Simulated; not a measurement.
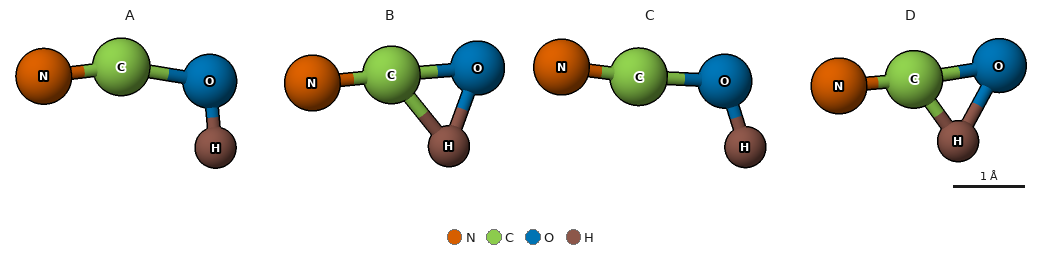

4 geometries from one relaxation of CHNO, in shuffled order. The picture is a ball-and-stick view, seen at a tilt.

The run was meant to prepare an end point of a later path (hydrogen shift) calculation, from a guessed geometry; whether the relaxed structure still is that end point isn't judged here.

Method: RKS PBE-D4/def2-TZVP. Set-up: no spin polarisation; force threshold 0.02 eV/Å; at most 50 steps.

Q: Put them in the order of the run, from the start to the converged end.

A: D, B, A, C. They are steps 0, 2, 4, 9, at +267.5 kJ/mol, +175.7 kJ/mol, +22.0 kJ/mol relative to the last. After 9 geometry steps the energy has fallen by 267.5 kJ/mol. Largest force component: 5.1 eV/Å at the start, 0.0083 eV/Å at the end. The largest move after the best rigid fit is that of the H atom, 0.72 Å. By element the largest moves are H 0.72 Å, N 0.37 Å, O 0.31 Å, C 0.23 Å. Among the contacts that change: C–H 1.090 → 1.878 Å, H–O 1.250 → 0.978 Å, C–N 1.136 → 1.168 Å, C–O 1.309 → 1.303 Å. Bonds break: C–H (1.09 → 1.88 Å). Among the angles between lasting bonds that change: C–O–H 50.3° → 110.1°. The run took 6.1 s on 2 threads of Intel(R) Xeon(R) Platinum 8488C (Sapphire Rapids), with other jobs on the host, peak memory 0.14 GiB.
